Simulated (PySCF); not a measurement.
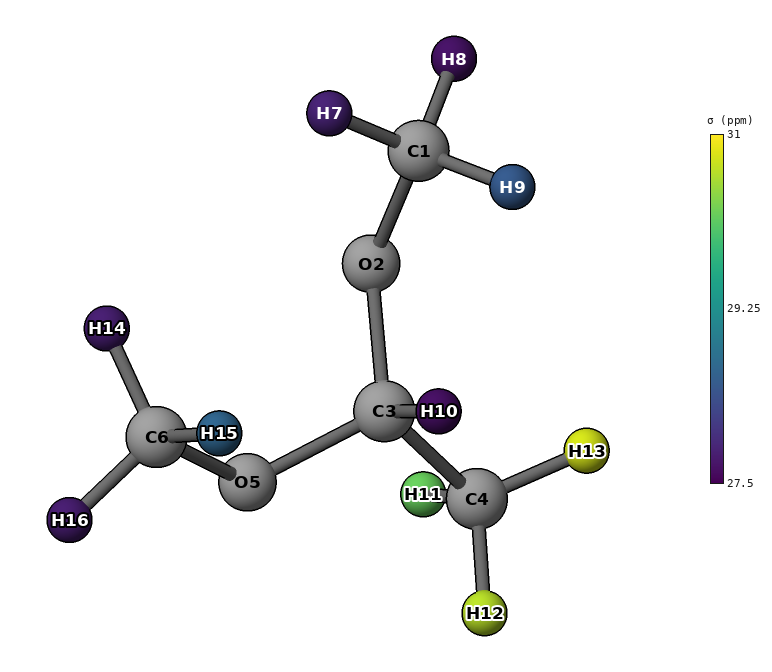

Atoms are coloured by their isotropic NMR shieldings (H only, the others grey). Geometry: an image of a reaction path computed with GFN2-xTB, not a minimum. Properties computed with GIAO PBE0/pcSseg-1 NMR shielding, non-relativistic, gas phase (PySCF 2.14.0).

Give the isotropic NMR shieldings of the H atoms atom by atom.

```csv
atom,σ (ppm)
H7,27.86
H8,27.69
H9,28.49
H10,27.65
H11,30.18
H12,30.63
H13,30.76
H14,27.81
H15,28.64
H16,27.80
```

Timing: the PBE0/pcSseg-1 NMR shielding run behind this (16 atoms in its input) needed 13 s on one thread of Arm Neoverse V2, with a peak memory of 0.74 GiB. The host was shared with other jobs.
